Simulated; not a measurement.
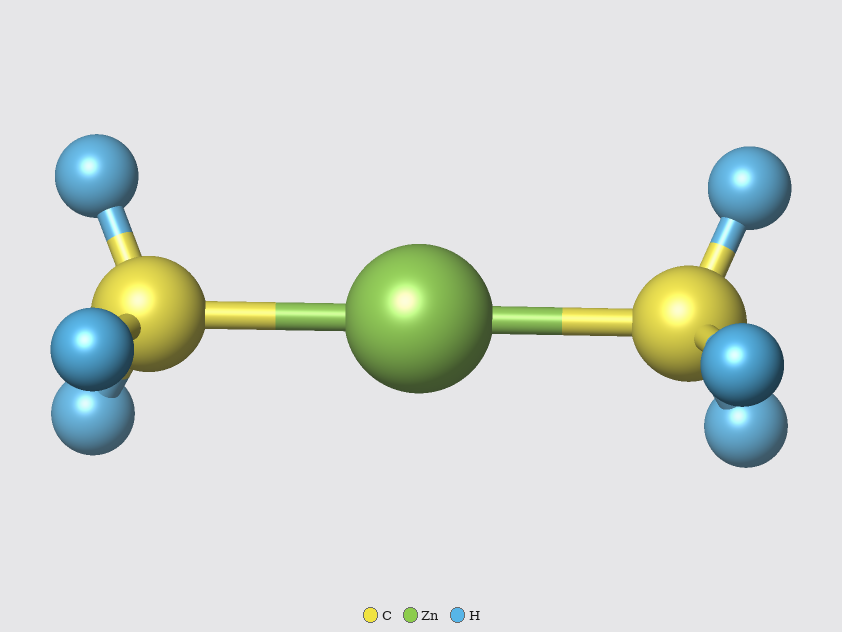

Figure made from data computed with an electronic-structure code.

A ball-and-stick model of a molecule.

Geometry: relaxed with PBE0-D4/def2-TZVP with one coordinate held away from its value at the minimum.

Q: Give the formula.

A: C₂H₆Zn, 9 atoms: 2 carbon, 6 hydrogen and 1 zinc.

Q: What is its SMILES?

A: [CH3][Zn][CH3]

Q: Count the bonded pairs by element.

A: 6 C–H, 2 C–Zn.

Run time: the run behind this (9 atoms in its input) took 2.9 s of wall time on 8 threads (processor not recorded). The program was a development build.
